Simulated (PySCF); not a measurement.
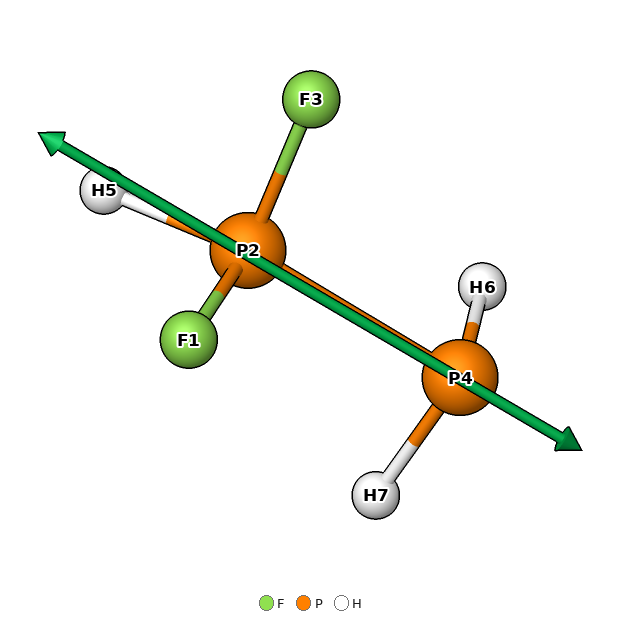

The double arrow shows the direction of the transition dipole to excited singlet state 3 (its length means nothing). The species has charge +1 and is a spin singlet. The geometry was computed by an optimisation with GFN2-xTB. No frequency run is at hand to confirm it as a minimum. Properties computed with TDDFT PBE0/def2-SVPD, vertical, gas phase, core orbitals frozen in the response (PySCF 2.14.0).

How is the transition polarised?

Nearly parallel to the P2–P4 bond.

Give its energy, strength and character.

7.43 eV (167 nm), oscillator strength 0.17, mainly HOMO−1 → LUMO (weight 0.84); transition dipole 2.44 D.

The geometry is semi-empirical. Around P such bond lengths and angles can be off by a tenth of an ångström or more and by several degrees, and values that hang on the shape move with them.

Time and hardware: the TDDFT PBE0/def2-SVPD run behind this (7 atoms in its input) took 20 s of wall time on one thread (processor not recorded).
